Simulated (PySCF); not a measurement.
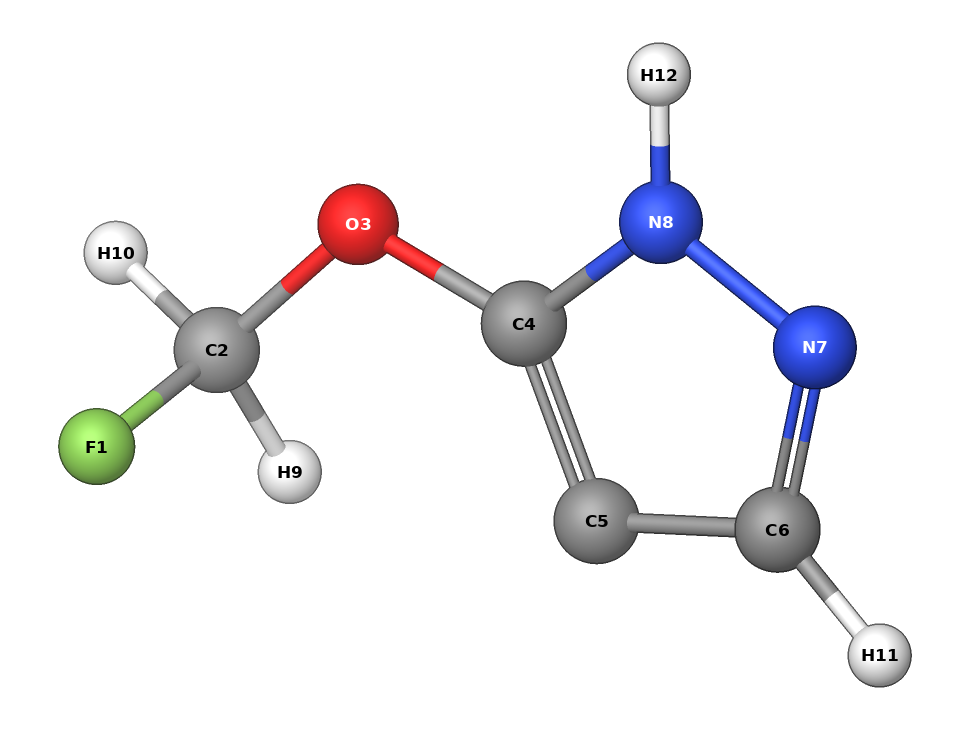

The species is neutral and a spin doublet. Computed geometry: GFN2-xTB optimisation. No frequency run is at hand to confirm it as a minimum. Method: UKS B3LYP, pcH-1 on C F H N O, non-relativistic (PySCF 2.14.0).

Give the isotropic hyperfine couplings (Fermi-contact term alone) of F1, C2, O3, C4, C5, C6, N7, N8, H9, H10, H11, H12.

| atom | isotope | a_iso (MHz) |
| --- | --- | --- |
| F1 | 19F | −0.2 |
| C2 | 13C | 4.5 |
| O3 | 17O | −0.2 |
| C4 | 13C | 54.4 |
| C5 | 13C | 486.7 |
| C6 | 13C | 14.5 |
| N7 | 14N | −3.1 |
| N8 | 14N | 26.2 |
| H9 | 1H | 4.0 |
| H10 | 1H | 0.9 |
| H11 | 1H | 5.0 |
| H12 | 1H | 8.4 |

Cost: the PySCF run behind this (12 atoms in its input) took 55 s of wall time on one thread of Arm Neoverse V1, with a peak memory of 0.85 GiB. The host was shared with other jobs, which can slow a run.
